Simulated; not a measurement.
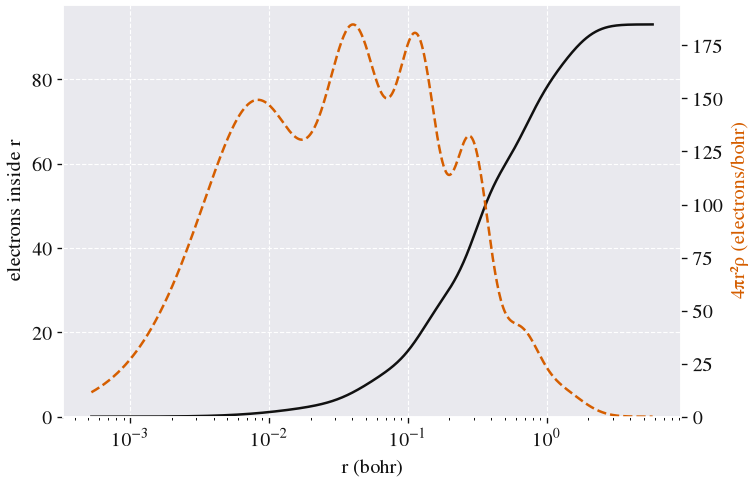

System: Am²⁺ (Z = 95, 93 electrons), configuration [Rn] 5f7 (5f5/2: 6, 5f7/2: 1). The calculation used the in-house radial solver at this level: Dirac Kohn-Sham, relativistic LDA (MacDonald-Vosko exchange, VWN5 correlation), spin-unpolarised, spherical densities, finite nucleus.

```
Z 95
configuration [Rn] 5f7
relativity Dirac
functional lda_x_rel,vwn5
spin unpolarised
j_filling energy
nucleus finite rms 5.9048 fm
c 137.035999084
```

The plot shows the number of electrons inside radius r (solid) and the radial density 4πr²ρ (dashed).

### Describe it and give its main numbers.

The count levels off at 93 electrons. Half of them lie within 0.329 bohr, 90 % within 1.31 bohr and 99 % within 2.56 bohr. The radial density has minima at 0.0173, 0.0712 and 0.200 bohr, where the count stands at 2.1, 10.9 and 30.3; these part the shells that the density resolves.

The run behind this needed 0.21 s of wall time on one thread (processor not recorded).
